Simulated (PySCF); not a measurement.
# CH$_{3}$OSi (SMILES C[Si]=O) (doublet): what the fields show

```xyz
6

C    -1.2791    0.5794   -0.6736
O    -0.9965   -2.1147    0.6127
Si   -1.4926   -1.3067   -0.6005
H    -1.7228    1.0096   -1.5764
H    -1.7498    1.0062    0.2213
H    -0.2032    0.7952   -0.6438
```

Geometry: PBE0-D3(BJ)/pcseg-1.

Method: Gaussian-basis quantum chemistry of an isolated molecule with PySCF, energy and nuclear gradient, functional PBE0 in PySCF 2.14.0.

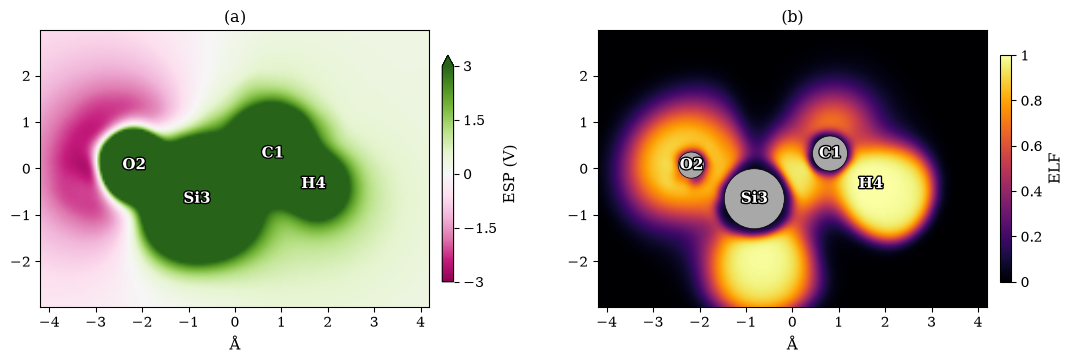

Figure 1. (a) electrostatic potential; (b) electron localisation function on the plane of atoms Si3, C1 and H4. Grey discs cover the atomic cores in the ELF map.

Describe what can be read from this map.

Answer.
- The plane passes through C, O, Si and H nuclei.
- Si–O (1.54 Å): the ELF peaks at about 0.85 between the atoms; a short, strongly polar bond.
- C–Si (1.90 Å): the ELF peaks at about 0.95 between the atoms: a shared electron pair.
- C–H (1.09 Å): the ELF climbs to about 1 towards the hydrogen, as it does in any bond to H: a covalent bond by its length.
- The ELF also peaks beside Si3 and O2, away from the bonds: non-bonding electrons, paired or unpaired.
- In this plane, outside the dense part of the molecule, the potential is most negative (−2.6 V) near O2.

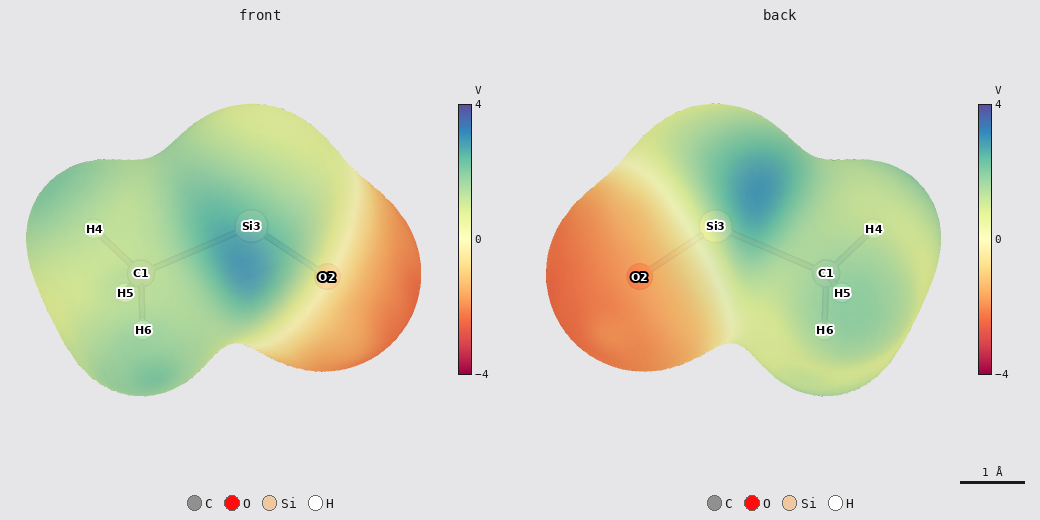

Figure 2. The electrostatic potential painted on the density surface at 0.004 e/bohr³, seen from the front and from behind; red is negative and blue positive.

Which sites attract a positive test charge, and which a negative one?

Answer. A positive charge is drawn to the negative regions and a negative charge to the positive ones. The most negative region (about −2.4 V) lies over O2, the most positive (about +3.0 V) over Si3. O2 is a likely acceptor of a hydrogen bond.

How polar is the molecule by this calculation?

Answer. Its dipole moment is 4.23 D.

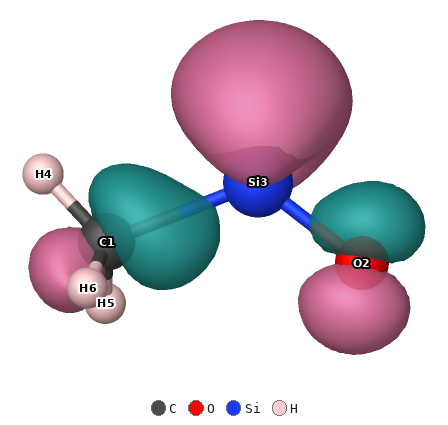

Figure 3. One frontier orbital at ±0.15 Å⁻³ᐟ² (teal and pink are the two phases), seen across its widest extent.

Which orbital is it: HOMO (α) or LUMO (α)?

Answer. The HOMO (α), at −6.76 eV. Its weight (Hirshfeld) is mainly on Si3 (about 55 %), O2 (about 20 %) and C1 (about 15 %).

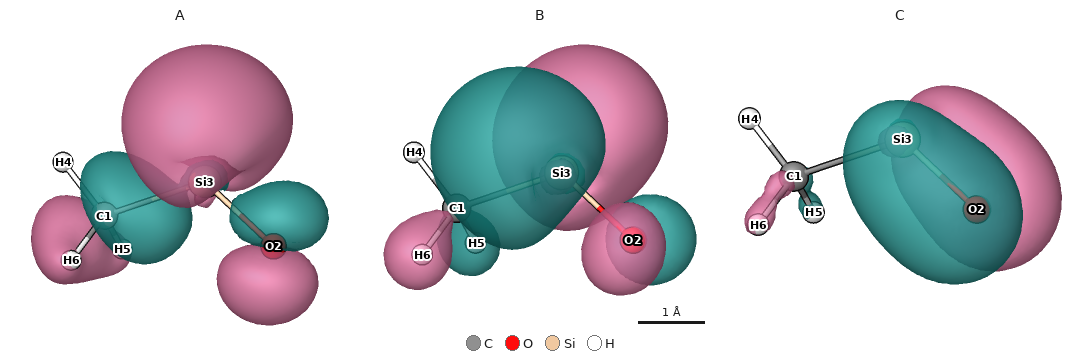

Figure 4. Three frontier orbitals at ±0.1 Å⁻³ᐟ² (teal and pink are the two phases), in no order.

Order the three orbitals by energy and name them. All are α orbitals.

Answer. C is the HOMO−1 (α) (−8.96 eV). By Hirshfeld shares it lies mainly on O2 (about 75 %) and Si3 (about 25 %). A is the HOMO (α) (−6.76 eV). It lies mainly on Si3 (about 55 %), O2 (about 20 %) and C1 (about 15 %). B is the LUMO (α) (−1.98 eV). By Hirshfeld shares it lies mainly on Si3 (about 75 %), O2 (about 15 %) and C1 (about 5 %).

What is the gap between the highest occupied and lowest empty α orbitals?

Answer. 4.78 eV between the orbital energies.

Run time: the PySCF run behind this (6 atoms in its input) needed 2.1 min of wall time on 2 threads of Arm Neoverse V1. The host was shared, so the time is rough.
